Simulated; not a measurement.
**F$_{3}$Ga (GaF3): density, localisation and related maps**

The calculation's input:

```
crystal:
  periodic: [false, false, false]
  atoms:
    - {symbol: Ga, position_ang: [-0.000268, -0.000393, -0.000016]}
    - {symbol: F, position_ang: [1.745571, -0.027163, 0.013219]}
    - {symbol: F, position_ang: [-0.848109, 1.525940, -0.017371]}
    - {symbol: F, position_ang: [-0.897193, -1.498384, 0.004168]}
basis:
  gaussian: {orbitals: def2-TZVP, initial_orbitals: start.molden}
hamiltonian: {xc: pbe0, dispersion: d4}
scf: {omitted_lower_state_checks: [starts]}
output: {orbitals: {seedname: orbitals}}
```

Run with:

```sh
dft run in.yaml --threads 4 --pin off --events-out ev --progress --plain --max-ram 3916MiB
```

Geometry: PBE-D4/def2-TZVP.

The calculation used an electronic-structure code, RKS PBE0-D4/def2-TZVP.

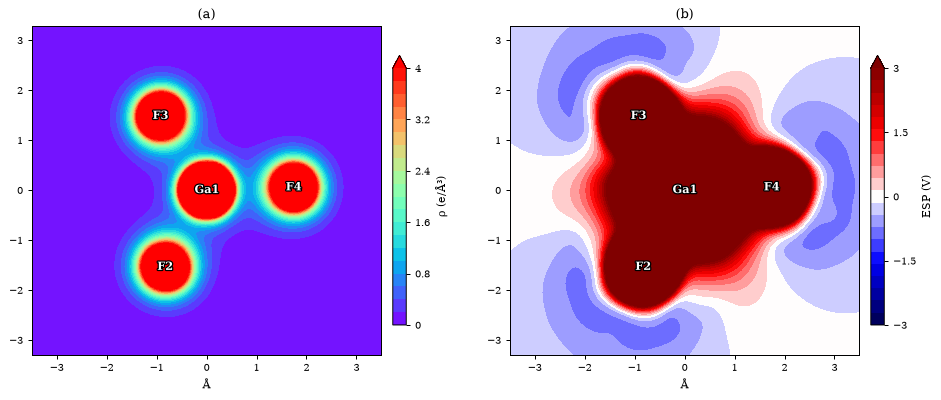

Figure 1. (a) total electron density; (b) molecular electrostatic potential on the molecular plane.

Describe what can be read from this map.

Answer. The plane passes through Ga and F nuclei.
Ga–F (1.75 Å): ρ at the midpoint is about 0.92 e/Å³.
In this plane, outside the dense part of the molecule, the potential is most negative (−0.9 V) near F2, F3 and F4.

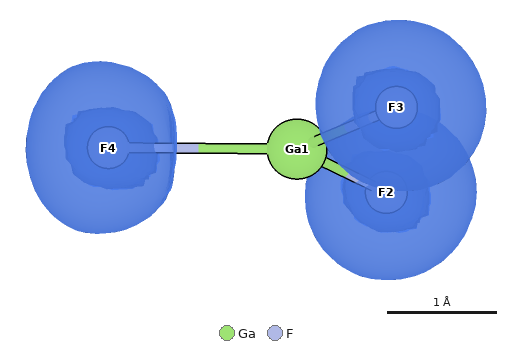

Figure 2. Isosurface of the electron localisation function at 0.75 (blue), seen from one side. Core shells and regions of very low density are left out.

What do the ELF domains correspond to?

Answer. The ELF exceeds this value in three regions wrapped around F (the valence shell of each).


Ga–F (1.75 Å): the ELF peaks at about 0.80 in the valence shell of F, 0.5 Å from its nucleus, and is about 0.20 at the midpoint.

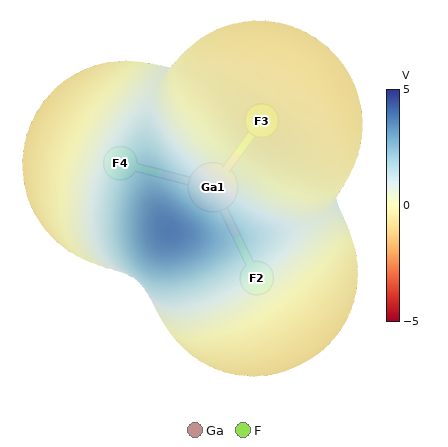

Figure 3. The electrostatic potential painted on the density surface at 0.001 e/bohr³, seen at a tilt; red is negative and blue positive.

Where is the surface potential most negative and most positive?

Answer. The most negative region (about −0.8 V) lies over F2, F3 and F4, the most positive (about +4.0 V) over Ga1.

Timing: the PBE0-D4/def2-TZVP single point behind this (4 atoms in its input) took 1.7 s on 4 threads of Arm Neoverse V1. The host was shared, so the time is rough. The program was a development build.
